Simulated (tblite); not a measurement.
# Run report: C$_{2}$H$_{8}$O$_{2}$Si, geometry relaxation

C$_{2}$H$_{8}$O$_{2}$Si, SMILES C[Si](C)(O)O, computed with GFN2-xTB geometry optimisation, gas phase (tblite 0.8.0).

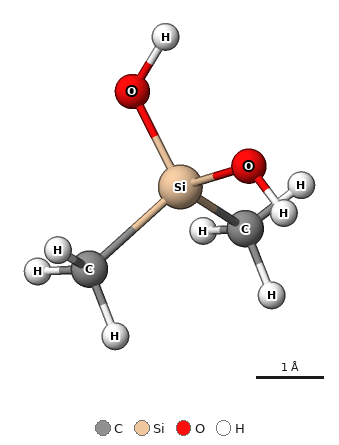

**Figure 1.** The starting structure (ball-and-stick view, seen at a tilt). Bond lengths as drawn: C–H 1.08 to 1.09 Å, C–Si 1.90 Å, H–O 0.95 to 1.00 Å and O–Si 1.63 to 1.64 Å.

Input:
```
{"job": {"xc": "GFN2-xTB", "basis": "xTB", "kind": "relax"}, "charge": 0, "multiplicity": 1}
C      1.622200     0.072900    -0.514400
Si    -0.029600    -0.030100     0.414700
C     -1.467700    -0.333000    -0.796700
O     -0.325600     1.311100     1.318200
O      0.101300    -1.228000     1.509000
H      1.581800     0.787500    -1.331500
H      2.425600     0.374300     0.151100
H      1.891900    -0.889400    -0.935400
H     -2.426900    -0.301500    -0.286900
H     -1.382500    -1.306600    -1.267800
H     -1.496000     0.408400    -1.590100
H     -0.416600     2.159300     0.895700
H     -0.353400    -1.089000     2.385900
```

The first line tells a small driver script what to run in tblite; the rest is the geometry in Å.

Hardware: 1 CPU thread, shared host.

Run as:
```bash
OMP_NUM_THREADS=1 python <driver script> task.json out
```

Output:
```
step      E/eV     max force
  0    -498.04210    1.717
  1    -498.07911    0.507
  2    -498.08136    0.087
  3    -498.08156    0.042
  4    -498.08172    0.051
  5    -498.08187    0.040
  6    -498.08198    0.038
  7    -498.08206    0.026
  8    -498.08215    0.036
  9    -498.08224    0.034
 10    -498.08231    0.018
 11    -498.08236    0.017
 12    -498.08241    0.018
 13    -498.08244    0.021
 14    -498.08247    0.014
 15    -498.08249    0.013
 16    -498.08252    0.010
 17    -498.08254    0.014
 18    -498.08255    0.010
 19    -498.08256    0.005
 20    -498.08256    0.006
 21    -498.08256    0.007
 22    -498.08257    0.008
 23    -498.08257    0.006
 24    -498.08257    0.004
 25    -498.08257    0.005
 26    -498.08258    0.005
 27    -498.08258    0.005
 28    -498.08258    0.002
```

Trajectory as extended XYZ (Å, eV, eV/Å), 12 frames, from step=0 to step=28:
```
13
Properties=species:S:1:pos:R:3:forces:R:3 step=0 energy=-498.04210
C     1.6222    0.0729   -0.5144    0.0040   0.0010  -0.0070
Si   -0.0296   -0.0301    0.4147    0.0070  -0.0130   0.0000
C    -1.4677   -0.3330   -0.7967    0.0020  -0.0080   0.0010
O    -0.3256    1.3111    1.3182   -0.0010  -0.0010  -0.0070
O     0.1013   -1.2280    1.5090   -0.8090   0.2870   1.4870
H     1.5818    0.7875   -1.3315    0.0050  -0.0040   0.0030
H     2.4256    0.3743    0.1511   -0.0040   0.0000  -0.0010
H     1.8919   -0.8894   -0.9354   -0.0020   0.0030   0.0020
H    -2.4269   -0.3015   -0.2869    0.0040   0.0000   0.0020
H    -1.3825   -1.3066   -1.2678   -0.0010   0.0020   0.0000
H    -1.4960    0.4084   -1.5901    0.0030  -0.0020   0.0050
H    -0.4166    2.1593    0.8957    0.0000   0.0040   0.0030
H    -0.3534   -1.0890    2.3859    0.7920  -0.2710  -1.4880
13
Properties=species:S:1:pos:R:3:forces:R:3 step=2 energy=-498.08136
C     1.6223    0.0726   -0.5142   -0.0170  -0.0130   0.0210
Si   -0.0295   -0.0323    0.4172   -0.0100   0.0000   0.0210
C    -1.4676   -0.3334   -0.7966    0.0180  -0.0090   0.0200
O    -0.3256    1.3112    1.3178    0.0010   0.0000  -0.0120
O     0.0905   -1.2217    1.5252   -0.0510   0.0690  -0.0130
H     1.5818    0.7874   -1.3314   -0.0070  -0.0080   0.0130
H     2.4255    0.3743    0.1510    0.0020   0.0000   0.0000
H     1.8919   -0.8893   -0.9354    0.0030  -0.0030  -0.0020
H    -2.4268   -0.3015   -0.2868    0.0030  -0.0010   0.0020
H    -1.3826   -1.3066   -1.2679   -0.0030  -0.0050  -0.0040
H    -1.4959    0.4084   -1.5899    0.0110  -0.0040   0.0150
H    -0.4166    2.1594    0.8958    0.0010   0.0080  -0.0030
H    -0.3430   -1.0928    2.3669    0.0500  -0.0340  -0.0570
13
Properties=species:S:1:pos:R:3:forces:R:3 step=5 energy=-498.08187
C     1.6212    0.0716   -0.5127    0.0110   0.0000  -0.0030
Si   -0.0305   -0.0306    0.4172   -0.0030   0.0280  -0.0250
C    -1.4666   -0.3342   -0.7954   -0.0130  -0.0040  -0.0110
O    -0.3257    1.3120    1.3171   -0.0050   0.0250   0.0050
O     0.0878   -1.2180    1.5221    0.0080  -0.0330  -0.0210
H     1.5810    0.7865   -1.3299   -0.0080  -0.0050   0.0090
H     2.4255    0.3741    0.1511   -0.0040  -0.0040   0.0050
H     1.8920   -0.8895   -0.9353   -0.0050  -0.0030   0.0070
H    -2.4263   -0.3017   -0.2866    0.0030  -0.0030   0.0050
H    -1.3828   -1.3070   -1.2681    0.0030  -0.0030   0.0040
H    -1.4947    0.4079   -1.5883    0.0080  -0.0010   0.0070
H    -0.4166    2.1603    0.8954   -0.0010   0.0180  -0.0060
H    -0.3401   -1.0955    2.3652    0.0040  -0.0140   0.0240
13
Properties=species:S:1:pos:R:3:forces:R:3 step=7 energy=-498.08206
C     1.6211    0.0709   -0.5119    0.0070   0.0050  -0.0050
Si   -0.0313   -0.0280    0.4160    0.0020  -0.0100   0.0160
C    -1.4667   -0.3350   -0.7952   -0.0080   0.0040  -0.0080
O    -0.3260    1.3141    1.3168   -0.0040   0.0200  -0.0020
O     0.0863   -1.2176    1.5190    0.0030  -0.0260  -0.0030
H     1.5800    0.7856   -1.3284    0.0010   0.0070  -0.0090
H     2.4253    0.3738    0.1515    0.0010  -0.0040   0.0100
H     1.8917   -0.8900   -0.9348   -0.0070  -0.0070   0.0090
H    -2.4259   -0.3021   -0.2861   -0.0060  -0.0040   0.0050
H    -1.3828   -1.3075   -1.2680    0.0050  -0.0050   0.0050
H    -1.4934    0.4075   -1.5870   -0.0030   0.0070  -0.0140
H    -0.4166    2.1622    0.8948   -0.0010   0.0230  -0.0050
H    -0.3376   -1.0983    2.3651    0.0100  -0.0100   0.0010
13
Properties=species:S:1:pos:R:3:forces:R:3 step=10 energy=-498.08231
C     1.6214    0.0708   -0.5112   -0.0140   0.0040   0.0080
Si   -0.0321   -0.0258    0.4167   -0.0020  -0.0090   0.0130
C    -1.4674   -0.3352   -0.7957    0.0110   0.0090   0.0100
O    -0.3268    1.3190    1.3157    0.0020  -0.0080  -0.0160
O     0.0849   -1.2204    1.5152   -0.0030   0.0060   0.0050
H     1.5792    0.7854   -1.3279    0.0140   0.0000  -0.0050
H     2.4252    0.3728    0.1533   -0.0010  -0.0020  -0.0020
H     1.8904   -0.8913   -0.9329   -0.0080   0.0050   0.0080
H    -2.4261   -0.3030   -0.2851   -0.0020   0.0000  -0.0100
H    -1.3821   -1.3086   -1.2672    0.0030   0.0100   0.0060
H    -1.4926    0.4079   -1.5873   -0.0150  -0.0060  -0.0080
H    -0.4167    2.1674    0.8934    0.0020   0.0000  -0.0020
H    -0.3329   -1.1032    2.3648    0.0130  -0.0090  -0.0090
13
Properties=species:S:1:pos:R:3:forces:R:3 step=12 energy=-498.08241
C     1.6207    0.0712   -0.5105   -0.0030   0.0020   0.0030
Si   -0.0325   -0.0256    0.4177   -0.0020   0.0090  -0.0160
C    -1.4671   -0.3345   -0.7953   -0.0010   0.0040   0.0010
O    -0.3270    1.3206    1.3143    0.0010  -0.0060  -0.0010
O     0.0845   -1.2217    1.5140    0.0060   0.0030  -0.0030
H     1.5799    0.7854   -1.3281    0.0100  -0.0070   0.0060
H     2.4251    0.3722    0.1539   -0.0050   0.0010  -0.0040
H     1.8892   -0.8915   -0.9315   -0.0080   0.0070   0.0060
H    -2.4263   -0.3034   -0.2854    0.0020   0.0030  -0.0090
H    -1.3815   -1.3082   -1.2663    0.0050   0.0100   0.0060
H    -1.4935    0.4077   -1.5882   -0.0100  -0.0090   0.0020
H    -0.4166    2.1694    0.8927    0.0030  -0.0090  -0.0040
H    -0.3305   -1.1056    2.3645    0.0020  -0.0070   0.0110
13
Properties=species:S:1:pos:R:3:forces:R:3 step=15 energy=-498.08249
C     1.6198    0.0717   -0.5096    0.0060  -0.0010  -0.0030
Si   -0.0332   -0.0246    0.4174   -0.0020   0.0030   0.0000
C    -1.4671   -0.3336   -0.7950   -0.0090  -0.0020  -0.0060
O    -0.3271    1.3215    1.3132   -0.0020   0.0020   0.0130
O     0.0845   -1.2220    1.5125    0.0040   0.0070   0.0000
H     1.5816    0.7848   -1.3278    0.0030   0.0030  -0.0020
H     2.4245    0.3719    0.1544    0.0010   0.0030   0.0070
H     1.8872   -0.8913   -0.9296   -0.0030  -0.0070   0.0000
H    -2.4267   -0.3033   -0.2864   -0.0080   0.0030   0.0040
H    -1.3803   -1.3072   -1.2650    0.0050  -0.0080  -0.0010
H    -1.4954    0.4067   -1.5889   -0.0020   0.0060  -0.0050
H    -0.4161    2.1703    0.8915    0.0030  -0.0070  -0.0050
H    -0.3275   -1.1089    2.3650    0.0040  -0.0020   0.0000
13
Properties=species:S:1:pos:R:3:forces:R:3 step=17 energy=-498.08254
C     1.6199    0.0719   -0.5093   -0.0010  -0.0010   0.0000
Si   -0.0337   -0.0236    0.4170   -0.0030  -0.0030   0.0130
C    -1.4680   -0.3333   -0.7954   -0.0010   0.0000   0.0000
O    -0.3273    1.3220    1.3137   -0.0010   0.0010   0.0040
O     0.0850   -1.2215    1.5117    0.0000   0.0070   0.0020
H     1.5829    0.7847   -1.3277    0.0010   0.0050  -0.0060
H     2.4242    0.3720    0.1552    0.0020   0.0000   0.0070
H     1.8858   -0.8918   -0.9285    0.0030  -0.0070  -0.0010
H    -2.4275   -0.3030   -0.2867   -0.0060  -0.0010   0.0030
H    -1.3792   -1.3072   -1.2643   -0.0020  -0.0060  -0.0030
H    -1.4967    0.4066   -1.5897   -0.0010   0.0060  -0.0060
H    -0.4155    2.1700    0.8903    0.0010  -0.0020  -0.0010
H    -0.3256   -1.1110    2.3655    0.0060   0.0020  -0.0120
13
Properties=species:S:1:pos:R:3:forces:R:3 step=20 energy=-498.08256
C     1.6199    0.0720   -0.5092   -0.0010   0.0000   0.0000
Si   -0.0341   -0.0232    0.4173    0.0000   0.0020  -0.0030
C    -1.4684   -0.3331   -0.7956    0.0000   0.0000   0.0000
O    -0.3275    1.3223    1.3143   -0.0010   0.0000   0.0010
O     0.0855   -1.2212    1.5114    0.0050  -0.0020  -0.0020
H     1.5836    0.7848   -1.3279    0.0010  -0.0020   0.0020
H     2.4241    0.3720    0.1559   -0.0030  -0.0020   0.0010
H     1.8855   -0.8922   -0.9280    0.0020   0.0020   0.0020
H    -2.4282   -0.3030   -0.2868    0.0000  -0.0020  -0.0020
H    -1.3790   -1.3074   -1.2642   -0.0040   0.0020   0.0000
H    -1.4973    0.4067   -1.5903    0.0000  -0.0020   0.0020
H    -0.4152    2.1698    0.8897    0.0010   0.0010   0.0010
H    -0.3246   -1.1115    2.3652    0.0010   0.0030  -0.0010
13
Properties=species:S:1:pos:R:3:forces:R:3 step=22 energy=-498.08257
C     1.6197    0.0720   -0.5091    0.0020   0.0000  -0.0010
Si   -0.0343   -0.0230    0.4174    0.0010   0.0020  -0.0080
C    -1.4685   -0.3330   -0.7955   -0.0030  -0.0010  -0.0010
O    -0.3277    1.3224    1.3146   -0.0010  -0.0010  -0.0010
O     0.0863   -1.2211    1.5110    0.0040  -0.0020  -0.0020
H     1.5840    0.7847   -1.3280    0.0010  -0.0030   0.0030
H     2.4237    0.3716    0.1563   -0.0030   0.0000   0.0000
H     1.8857   -0.8923   -0.9276   -0.0010   0.0020   0.0020
H    -2.4285   -0.3033   -0.2871    0.0000   0.0010  -0.0010
H    -1.3796   -1.3073   -1.2642   -0.0010   0.0020   0.0000
H    -1.4975    0.4067   -1.5904    0.0000  -0.0020   0.0030
H    -0.4149    2.1698    0.8897    0.0000   0.0020   0.0020
H    -0.3240   -1.1113    2.3647   -0.0010   0.0010   0.0040
13
Properties=species:S:1:pos:R:3:forces:R:3 step=25 energy=-498.08257
C     1.6197    0.0719   -0.5089    0.0010   0.0000   0.0000
Si   -0.0345   -0.0227    0.4168    0.0000  -0.0030   0.0010
C    -1.4690   -0.3330   -0.7956    0.0000  -0.0010   0.0000
O    -0.3280    1.3225    1.3147    0.0000  -0.0020  -0.0050
O     0.0874   -1.2209    1.5105   -0.0010   0.0030   0.0010
H     1.5846    0.7844   -1.3278    0.0010   0.0020  -0.0010
H     2.4231    0.3713    0.1570    0.0010   0.0020   0.0030
H     1.8857   -0.8923   -0.9270    0.0000  -0.0030   0.0000
H    -2.4289   -0.3034   -0.2873   -0.0020   0.0020   0.0020
H    -1.3801   -1.3073   -1.2642    0.0000  -0.0020  -0.0010
H    -1.4979    0.4065   -1.5905   -0.0010   0.0020  -0.0010
H    -0.4147    2.1699    0.8898    0.0000   0.0010   0.0030
H    -0.3232   -1.1112    2.3643    0.0020   0.0000  -0.0030
13
Properties=species:S:1:pos:R:3:forces:R:3 step=28 energy=-498.08258
C     1.6198    0.0719   -0.5088    0.0000   0.0000   0.0000
Si   -0.0346   -0.0228    0.4162   -0.0010   0.0000   0.0020
C    -1.4696   -0.3332   -0.7957    0.0010   0.0000   0.0000
O    -0.3284    1.3222    1.3140   -0.0010   0.0000   0.0000
O     0.0884   -1.2206    1.5102   -0.0020   0.0010   0.0010
H     1.5854    0.7843   -1.3277    0.0020   0.0010  -0.0010
H     2.4227    0.3713    0.1580    0.0010   0.0000   0.0000
H     1.8858   -0.8926   -0.9265    0.0020  -0.0010   0.0000
H    -2.4295   -0.3032   -0.2873    0.0010   0.0000   0.0010
H    -1.3806   -1.3074   -1.2644   -0.0020  -0.0010  -0.0010
H    -1.4982    0.4065   -1.5904   -0.0020   0.0000  -0.0010
H    -0.4145    2.1703    0.8905    0.0000   0.0000   0.0000
H    -0.3223   -1.1109    2.3638    0.0010   0.0000   0.0000
```

Key numbers:

```csv
quantity,value
outcome,converged
total energy,−498.0826 eV
peak memory,0.16 GiB
```

The GFN2-xTB geometry optimisation behind this (13 atoms in its input) took 0.12 s (wall time) on one thread of Arm Neoverse V1. The machine was shared with other jobs, which can slow a run.
